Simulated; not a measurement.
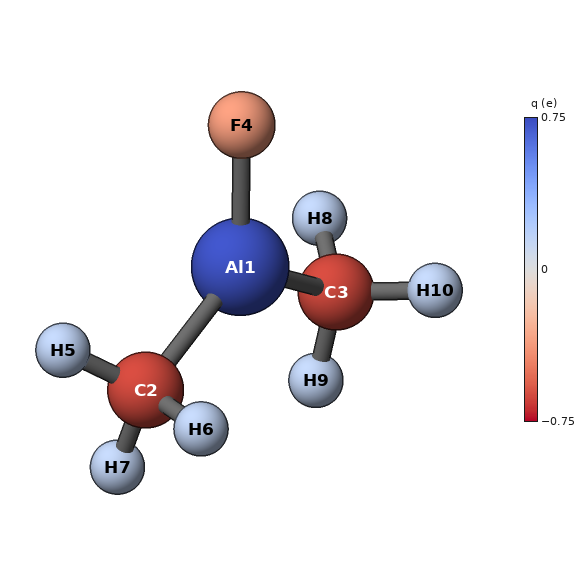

Atoms are coloured by their Mulliken charges. The computed structure is the end point of a PBE0-D4/def2-TZVP optimisation. Method: RKS PBE0-D4/def2-TZVP.

Give the Mulliken charges atom by atom.

| atom | value (e) |
| --- | --- |
| Al1 | 0.72 |
| C2 | −0.62 |
| C3 | −0.62 |
| F4 | −0.36 |
| H5 | 0.15 |
| H6 | 0.14 |
| H7 | 0.14 |
| H8 | 0.15 |
| H9 | 0.14 |
| H10 | 0.14 |

Mulliken values depend strongly on the basis set and can even reverse the polarity of a bond.

Timing: the PBE0-D4/def2-TZVP vibrational analysis behind this (10 atoms in its input) needed 39 s (wall time) on 8 threads of Arm Neoverse V1. The host was shared, and the program was a development build.
